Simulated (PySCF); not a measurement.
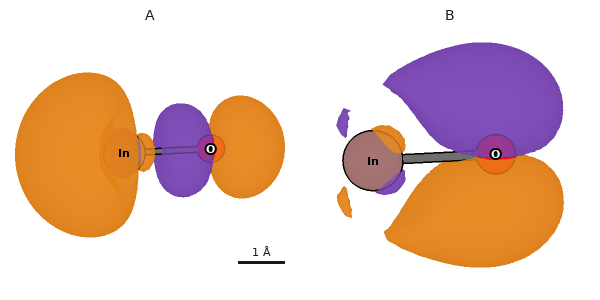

Figure 1: InO (charge −1). Two frontier orbitals, each drawn at the value that holds 80 % of its norm (orange and purple are the two phases), in no order; of a degenerate pair one member is drawn.

Core potentials replace the inner electrons of In.

All numbers below come from PBE0/aug-cc-pVDZ(-PP), non-relativistic Hamiltonian with scalar-relativistic core potentials where named, at a bond length of 1.941 Å in PySCF 2.14.0.

> Name the orbitals and rank them from lowest to highest energy.

Orbital B: π, occupied, −0.93 eV; mainly on O (85 %).
Orbital A: σ, occupied, −0.53 eV; shared between the atoms (In 55 %, O 45 %).
